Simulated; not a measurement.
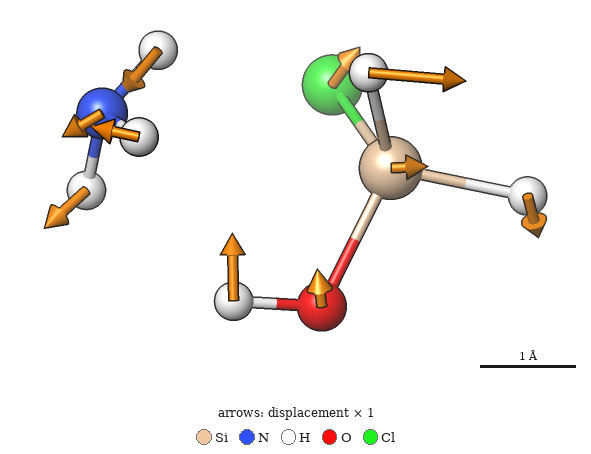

This is a relaxation of SiNH6OCl. The starting structure is drawn; orange arrows show the displacements, at their true length. The two geometries are superimposed by the best rigid fit.

The picture is a ball-and-stick view, seen at a tilt.

The run was meant to prepare an end point of a later path (reaction) calculation, from a guessed geometry; whether the relaxed structure still is that end point isn't judged here.

The calculation used an electronic-structure code, RKS PBE0-D4/def2-SVP.

Input file:
```yaml
crystal:
  periodic: [false, false, false]
  atoms:
    - { symbol: Si, position_ang: [-0.737642, 0.927874, -0.593165] }
    - { symbol: "N", position_ang: [1.32906, -0.966327, 0.808329] }
    - { symbol: H, position_ang: [0.656603, 1.129296, -1.063569] }
    - { symbol: H, position_ang: [-1.690938, 1.791519, -1.327404] }
    - { symbol: O, position_ang: [-1.287922, -0.617505, -0.791823] }
    - { symbol: H, position_ang: [1.267725, 0.020192, 1.043825] }
    - { symbol: Cl, position_ang: [-0.818753, 1.574833, 1.416215] }
    - { symbol: H, position_ang: [1.461468, -1.105282, -0.186304] }
    - { symbol: H, position_ang: [0.511566, -1.452538, 1.16383] }
    - { symbol: H, position_ang: [-0.691068, -1.302061, -0.469935] }
basis:
  gaussian: { orbitals: def2-SVP }
hamiltonian:
  xc: pbe0
  dispersion: d4
relax:
  f_tol: 0.03
  max_steps: 50
```

Command:
```bash
dft run input.yaml --threads 2 --pin off --max-ram 3072MiB --backend cpu --events-out ev --progress --plain --runs-dir out
```

Question: Which element moves most?

Answer: Hydrogen: up to 1.04 Å, against 0.61 Å for chlorine.

Question: Describe the change and its energy.

Answer: The largest move after the best rigid fit is that of H3, 1.04 Å. By element the largest moves are H 1.04 Å, Cl 0.61 Å, N 0.51 Å, O 0.43 Å, Si 0.41 Å. Some distances before and after: Si1–Cl7 2.113 → 2.084 Å, O5–H10 0.964 → 0.975 Å, Si1–O5 1.652 → 1.645 Å, Si1–H3 1.485 → 1.490 Å. Bond angles that change, for instance: O5–Si1–Cl7 112.8° → 109.1°, H4–Si1–Cl7 105.6° → 108.9°, H6–N2–H9 109.6° → 112.3°. Among other motions, groups turn about Si1–O5 by about 25°. Over 12 geometry steps the energy falls by 4.11 kcal/mol. Largest force component: 0.51 eV/Å at the start, 0.024 eV/Å at the end. The run took 24 s on 2 threads of Intel(R) Xeon(R) Platinum 8488C (Sapphire Rapids), on a shared host, peak memory 0.21 GiB.
